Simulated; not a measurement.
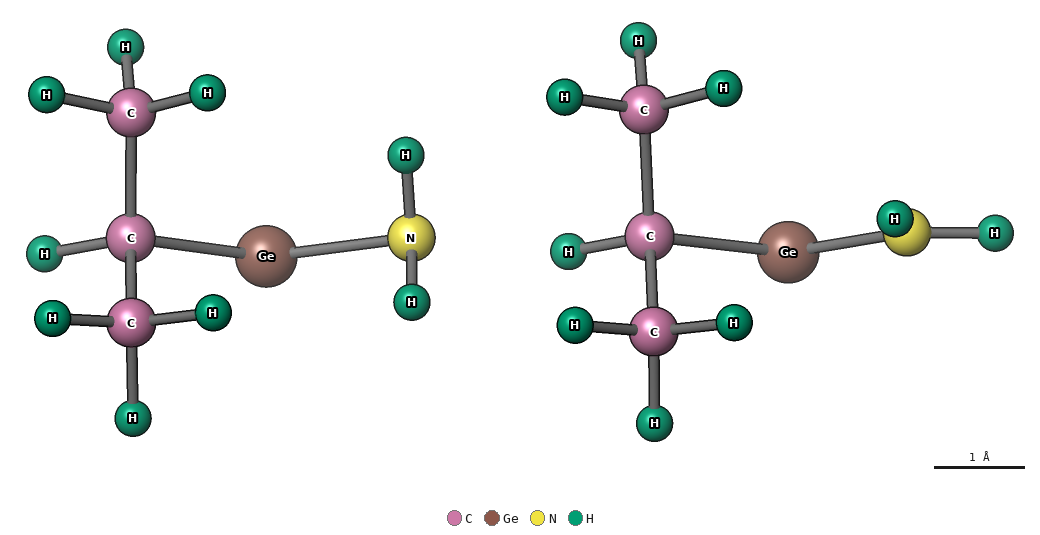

Two geometries of C3H9GeN (coarse preliminary run), drawn at one scale. One is the start of a relaxation, the other its converged end. A ball-and-stick model, seen at a tilt.

Method: RKS PBE-D4/def2-SVP. Settings: force threshold 0.03 eV/Å; at most 200 steps.

Q: Which one is relaxed?

A: The right one is the relaxed one. The start comes from a force field. The energy falls by 31.9 kcal/mol in 21 accepted moves (22 points after the start). The largest force component goes from 2.8 to 0.028 eV/Å. The line search rejected the trial step at point 20 of the run, counted from 0. The atom that moves furthest after the best rigid fit is an H atom (1.27 Å). By element the largest moves are H 1.27 Å, N 0.32 Å, C 0.12 Å, Ge 0.12 Å. Near-neighbour distances that change, for instance: C–Ge 1.967 → 2.056 Å, Ge–N 1.909 → 1.837 Å, H–N 1.079 → 1.027 Å, C–H 1.160 → 1.111 Å. Among the angles between lasting bonds that change: Ge–N–H 108.0° → 126.1°, Ge–N–H 104.6° → 122.3°, C–Ge–N 109.2° → 95.7°. Cost: 36 s on 4 threads of Arm Neoverse V2, with other jobs on the host.
